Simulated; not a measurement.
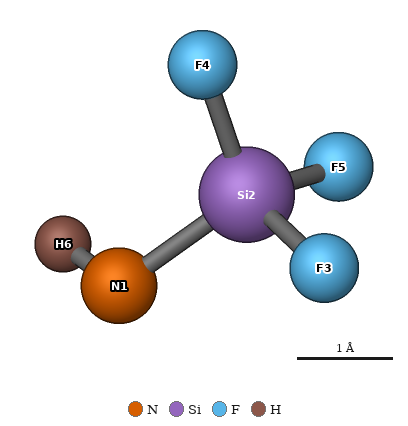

The structure as given in the input (ball-and-stick view, seen at a tilt; atoms are numbered from 1 in the order of the input).

**SiNHF$_{3}$: geometry relaxation**

- system: SiNHF$_{3}$, multiplicity 2
- method: HF/3-21G, UHF

The geometry comes from this level: PBE0-D4/def2-TZVP. Figures and captions count atoms from 1; the log counts them from 0 in places.

### Input
```yaml
crystal:
  periodic: [false, false, false]
  atoms:
    - {symbol: "N", position_ang: [-0.974500, 0.604600, 0.713900]}
    - {symbol: Si, position_ang: [0.193600, -0.089600, -0.346100]}
    - {symbol: F, position_ang: [-0.087100, 0.387600, -1.812600]}
    - {symbol: F, position_ang: [0.123100, -1.661400, -0.330200]}
    - {symbol: F, position_ang: [1.652300, 0.359600, 0.035600]}
    - {symbol: H, position_ang: [-0.865300, 0.335400, 1.693200]}
basis:
  gaussian: {orbitals: 3-21G.json}
magnetization: {spin_polarized: true, initial_magnetization: 1}
hamiltonian: {xc: hf}
relax: {f_tol: 0.002}
output: {orbitals: {seedname: orbitals}}
```

Machine: 1 thread of Arm Neoverse V2, 112 GiB of memory available, shared host.

Launched with:
```bash
dft run input.yaml --threads 1 --pin off --max-ram 3480MiB --events-out events.jsonl --progress --plain --runs-dir runs
```

### Output
```
The last accepted step is kept in runs//last_step.txt (removed where the run ends without a failure and the disk answers)
Functional definition: HF
  name "HF"
  exchange = exact_x
  correlation = 0
606 factors; integrals over basis functions are off by at most 3.0e-4 eV
mean field evaluation 1: about -17385.8510 eV, gradient 2.6e1 eV
mean field evaluation 2: about -17385.8583 eV, gradient 2.6e1 eV
mean field evaluation 4: about -17388.2207 eV, gradient 1.4e0 eV
mean field evaluation 8: about -17388.2435 eV, gradient 2.6e-4 eV
mean field evaluation 16: about -17387.9102 eV, gradient 8.6e-1 eV
mean field evaluation 32: about -17387.4000 eV, gradient 7.2e-1 eV
mean field -17388.24399042 eV, -639.0061804728 hartree, gradient 2.4e-5 eV, S^2 0.755312; 2 other end points of the search recorded, 0 dependent functions left out
the calculation of the forces begins
reference -17388.24399042 eV, -639.0061804728 hartree; 25, 24 occupied and 26, 27 virtual orbitals, 606 factors
relax step   1: F+E_penalty+E_count = -17388.24399042 eV  Δ(F+E_penalty+E_count) = +0.000e0 eV  max|allowed force component| = 1.292e0 eV/Å  Δτ_max = 0.0000 Å  (103 SCF iters, accepted)
these checks for a lower state are left out or cut short: starts, cluster_reference, orbital_swaps, neighbouring_geometries, increment
606 factors; integrals over basis functions are off by at most 3.1e-4 eV
mean field -17388.33849738 eV, -639.0096535396 hartree, gradient 2.5e-5 eV, S^2 0.755669; 0 other end points of the search recorded, 0 dependent functions left out
the calculation of the forces begins
reference -17388.33849738 eV, -639.0096535396 hartree; 25, 24 occupied and 26, 27 virtual orbitals, 606 factors
relax step   2: F+E_penalty+E_count = -17388.33849738 eV  Δ(F+E_penalty+E_count) = -9.451e-2 eV  max|allowed force component| = 5.460e-1 eV/Å  Δτ_max = 0.0706 Å  (32 SCF iters, accepted)
these checks for a lower state are left out or cut short: starts, cluster_reference, orbital_swaps, neighbouring_geometries, increment
606 factors; integrals over basis functions are off by at most 3.1e-4 eV
mean field -17388.35983070 eV, -639.0104375246 hartree, gradient 2.8e-5 eV, S^2 0.755782; 0 other end points of the search recorded, 0 dependent functions left out
the calculation of the forces begins
reference -17388.35983070 eV, -639.0104375246 hartree; 25, 24 occupied and 26, 27 virtual orbitals, 606 factors
relax step   3: F+E_penalty+E_count = -17388.35983070 eV  Δ(F+E_penalty+E_count) = -2.133e-2 eV  max|allowed force component| = 1.849e-1 eV/Å  Δτ_max = 0.0463 Å  (30 SCF iters, accepted)
these checks for a lower state are left out or cut short: starts, cluster_reference, orbital_swaps, neighbouring_geometries, increment
606 factors; integrals over basis functions are off by at most 3.2e-4 eV
mean field evaluation 64: about -17388.3625 eV, gradient 3.0e-2 eV
mean field -17388.36253513 eV, -639.0105369105 hartree, gradient 2.9e-5 eV, S^2 0.755677; 0 other end points of the search recorded, 0 dependent functions left out
the calculation of the forces begins
reference -17388.36253513 eV, -639.0105369105 hartree; 25, 24 occupied and 26, 27 virtual orbitals, 606 factors
relax step   4: F+E_penalty+E_count = -17388.36253513 eV  Δ(F+E_penalty+E_count) = -2.704e-3 eV  max|allowed force component| = 2.100e-1 eV/Å  Δτ_max = 0.0231 Å  (32 SCF iters, accepted)
these checks for a lower state are left out or cut short: starts, cluster_reference, orbital_swaps, neighbouring_geometries, increment
606 factors; integrals over basis functions are off by at most 3.2e-4 eV
mean field -17388.36339229 eV, -639.0105684106 hartree, gradient 2.3e-5 eV, S^2 0.755694; 0 other end points of the search recorded, 0 dependent functions left out
the calculation of the forces begins
reference -17388.36339229 eV, -639.0105684106 hartree; 25, 24 occupied and 26, 27 virtual orbitals, 606 factors
relax step   5: F+E_penalty+E_count = -17388.36339229 eV  Δ(F+E_penalty+E_count) = -8.572e-4 eV  max|allowed force component| = 2.429e-2 eV/Å  Δτ_max = 0.0097 Å  (35 SCF iters, accepted)
these checks for a lower state are left out or cut short: starts, cluster_reference, orbital_swaps, neighbouring_geometries, increment
606 factors; integrals over basis functions are off by at most 3.2e-4 eV
mean field -17388.36341031 eV, -639.0105690729 hartree, gradient 2.7e-5 eV, S^2 0.755693; 0 other end points of the search recorded, 0 dependent functions left out
the calculation of the forces begins
reference -17388.36341031 eV, -639.0105690729 hartree; 25, 24 occupied and 26, 27 virtual orbitals, 606 factors
relax step   6: F+E_penalty+E_count = -17388.36341031 eV  Δ(F+E_penalty+E_count) = -1.802e-5 eV  max|allowed force component| = 2.175e-3 eV/Å  Δτ_max = 0.0013 Å  (34 SCF iters, accepted)
these checks for a lower state are left out or cut short: starts, cluster_reference, orbital_swaps, neighbouring_geometries, increment
606 factors; integrals over basis functions are off by at most 3.2e-4 eV
mean field -17388.36341092 eV, -639.0105690952 hartree, gradient 1.3e-5 eV, S^2 0.755694; 0 other end points of the search recorded, 0 dependent functions left out
the calculation of the forces begins
reference -17388.36341092 eV, -639.0105690952 hartree; 25, 24 occupied and 26, 27 virtual orbitals, 606 factors
relax step   7: F+E_penalty+E_count = -17388.36341092 eV  Δ(F+E_penalty+E_count) = -6.057e-7 eV  max|allowed force component| = 6.831e-4 eV/Å  Δτ_max = 0.0002 Å  (25 SCF iters, accepted)
606 factors; integrals over basis functions are off by at most 3.2e-4 eV
mean field evaluation 96: about -17388.0766 eV, gradient 8.3e-1 eV
mean field evaluation 128: about -17385.9301 eV, gradient 2.6e1 eV
```

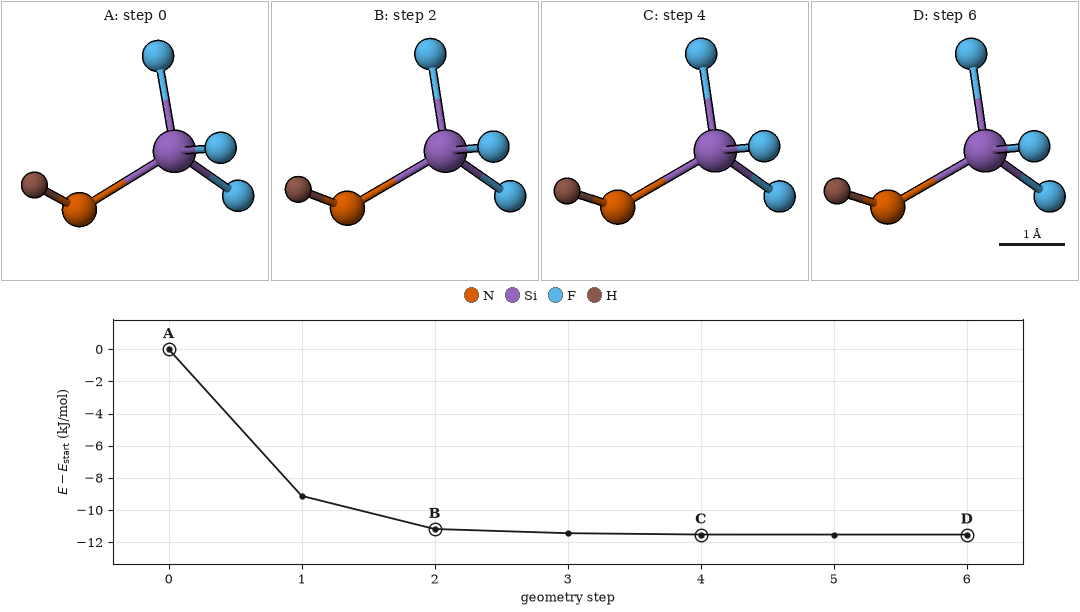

Frames of the relaxation (ball-and-stick view, seen at a tilt) above the curves, on which the letters mark them (the first geometry is step 0 here and step 1 in the log).

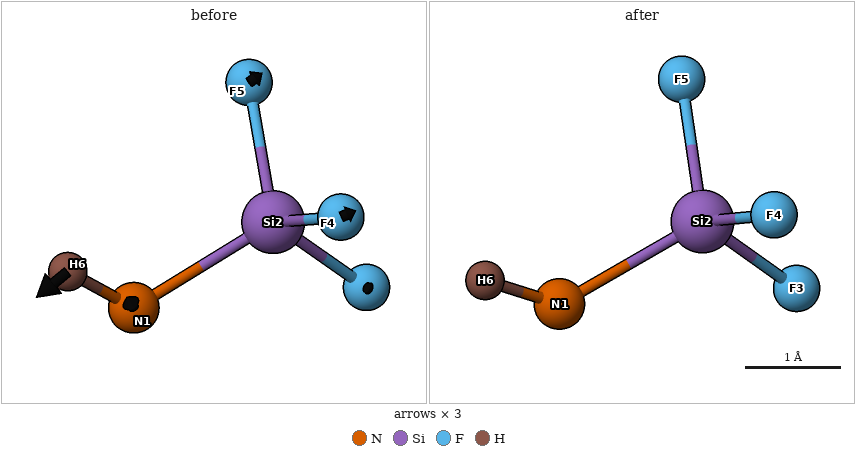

Before (left) and after (right) the relaxation, at one scale (ball-and-stick view, seen at a tilt). The black arrows give the displacements, magnified 3 times. The energy falls by 11.5 kJ/mol in 6 geometry steps. The largest force component goes from 1.3 to 0.00068 eV/Å. The atom that moves furthest after the best rigid fit is H6 (0.15 Å). By element the largest moves are H 0.15 Å, N 0.06 Å, F 0.06 Å, Si 0.02 Å. Among the contacts that change: Si2–F3 1.568 → 1.592 Å, Si2–F4 1.573 → 1.597 Å, N1–Si2 1.723 → 1.742 Å, N1–H6 1.021 → 1.012 Å. Among the angles that change: Si2–N1–H6 114.3° → 125.9°. (Atoms are counted from 1 in the order of the input.)

```
mean field -17388.36341092 eV, -639.0105690952 hartree, gradient 1.3e-5 eV, S^2 0.755694; 3 other end points of the search recorded, 0 dependent functions left out
the calculation of the forces begins
reference -17388.36341092 eV, -639.0105690952 hartree; 25, 24 occupied and 26, 27 virtual orbitals, 606 factors
Total energy: -17388.36341092 eV, -639.0105690952 hartree
Atom 0 at    -0.949020     0.576545     0.764535 Å, force     0.000195     0.000508     0.000683 eV/Å
Atom 1 at     0.203189    -0.094661    -0.356879 Å, force     0.000254    -0.000420     0.000570 eV/Å
Atom 2 at    -0.089864     0.395040    -1.843123 Å, force     0.000134    -0.000265    -0.000328 eV/Å
Atom 3 at     0.155982    -1.690901    -0.370269 Å, force    -0.000316    -0.000053    -0.000338 eV/Å
Atom 4 at     1.696862     0.345191    -0.002328 Å, force    -0.000088     0.000504    -0.000146 eV/Å
Atom 5 at    -0.975050     0.404986     1.761864 Å, force    -0.000179    -0.000275    -0.000441 eV/Å
Dipole moment:    -0.108297    -0.024512     0.558290 e Å
```

### Trajectory as extended XYZ (Å, eV, eV/Å), 7 frames, from step=1 to step=7
```
6
Properties=species:S:1:pos:R:3:forces:R:3 step=1 energy=-17388.24399
N    -0.9745    0.6046    0.7139   -0.3162   0.0148   1.1958
Si    0.1936   -0.0896   -0.3461   -0.2927   0.2836  -0.3473
F    -0.0871    0.3876   -1.8126   -0.0853   0.2975  -1.2925
F     0.1231   -1.6614   -0.3302    0.0567  -1.1547   0.0385
F     1.6523    0.3596    0.0356    1.1067   0.2223   0.2871
H    -0.8653    0.3354    1.6932   -0.4690   0.3365   0.1184
6
Properties=species:S:1:pos:R:3:forces:R:3 step=2 energy=-17388.33850
N    -0.9719    0.5971    0.7427    0.1028  -0.1708   0.4827
Si    0.1987   -0.0910   -0.3592   -0.4232   0.2913   0.1600
F    -0.0821    0.3886   -1.8392   -0.0389   0.1283  -0.5460
F     0.1377   -1.6754   -0.3472    0.0345  -0.5453  -0.0152
F     1.6728    0.3532    0.0199    0.5295   0.1052   0.1018
H    -0.9131    0.3636    1.7367   -0.2047   0.1913  -0.1833
6
Properties=species:S:1:pos:R:3:forces:R:3 step=3 energy=-17388.35983
N    -0.9652    0.5887    0.7604    0.1849  -0.1439   0.0130
Si    0.2000   -0.0916   -0.3612   -0.1438   0.0831   0.1418
F    -0.0838    0.3921   -1.8512    0.0103  -0.0083   0.0047
F     0.1487   -1.6881   -0.3600    0.0128   0.0162  -0.0222
F     1.6903    0.3489    0.0085   -0.0080  -0.0108  -0.0274
H    -0.9479    0.3861    1.7574   -0.0562   0.0637  -0.1100
6
Properties=species:S:1:pos:R:3:forces:R:3 step=4 energy=-17388.36254
N    -0.9547    0.5808    0.7620   -0.0251  -0.0077   0.1451
Si    0.1996   -0.0926   -0.3536    0.1147  -0.0480  -0.2100
F    -0.0873    0.3934   -1.8439   -0.0061  -0.0062   0.0583
F     0.1558   -1.6895   -0.3691   -0.0188   0.0208   0.0253
F     1.6952    0.3446   -0.0013   -0.0299   0.0069   0.0228
H    -0.9666    0.3995    1.7597   -0.0349   0.0343  -0.0415
6
Properties=species:S:1:pos:R:3:forces:R:3 step=5 energy=-17388.36339
N    -0.9502    0.5771    0.7645    0.0156  -0.0063  -0.0243
Si    0.2030   -0.0946   -0.3565   -0.0056   0.0041  -0.0007
F    -0.0899    0.3951   -1.8428   -0.0007   0.0004  -0.0005
F     0.1566   -1.6909   -0.3704   -0.0042  -0.0001   0.0028
F     1.6970    0.3446   -0.0025   -0.0020   0.0036   0.0037
H    -0.9744    0.4049    1.7615   -0.0031  -0.0017   0.0189
6
Properties=species:S:1:pos:R:3:forces:R:3 step=6 energy=-17388.36341
N    -0.9491    0.5765    0.7644    0.0000   0.0004   0.0022
Si    0.2032   -0.0947   -0.3569    0.0008  -0.0007   0.0004
F    -0.0900    0.3952   -1.8431    0.0013  -0.0014   0.0009
F     0.1560   -1.6909   -0.3702   -0.0005   0.0012  -0.0012
F     1.6969    0.3451   -0.0022   -0.0012   0.0005  -0.0011
H    -0.9749    0.4050    1.7618   -0.0003   0.0000  -0.0012
6
Properties=species:S:1:pos:R:3:forces:R:3 step=7 energy=-17388.36341
N    -0.9490    0.5765    0.7645    0.0002   0.0005   0.0007
Si    0.2032   -0.0947   -0.3569    0.0003  -0.0004   0.0006
F    -0.0899    0.3950   -1.8431    0.0001  -0.0003  -0.0003
F     0.1560   -1.6909   -0.3703   -0.0003  -0.0001  -0.0003
F     1.6969    0.3452   -0.0023   -0.0001   0.0005  -0.0001
H    -0.9750    0.4050    1.7619   -0.0002  -0.0003  -0.0004
```

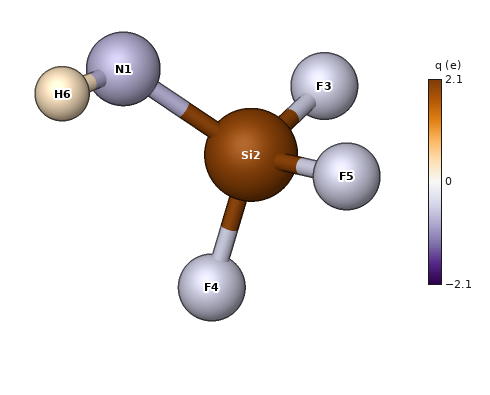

Mulliken charges, as the colour of each atom (ball-and-stick view, seen at a tilt; atoms are numbered from 1 in the order of the input; Mulliken charges depend strongly on the basis). By element: N −0.79, Si +1.98, F −0.52 to −0.51 and H +0.36 e.

### Results in brief

| quantity | value |
| --- | --- |
| outcome | converged |
| total energy | −639.010569 hartree |
| basis functions | 51 |
| largest force | 0.001 eV/Å |
| ⟨S²⟩ | 0.756 |
| SCF solution under orbital rotations | stable |
| HOMO (either spin) | −12.39 eV |
| LUMO (either spin) | 1.44 eV |
| dipole moment | 2.73 D |
| wall time | 8.1 s |
| peak memory | 0.12 GiB |
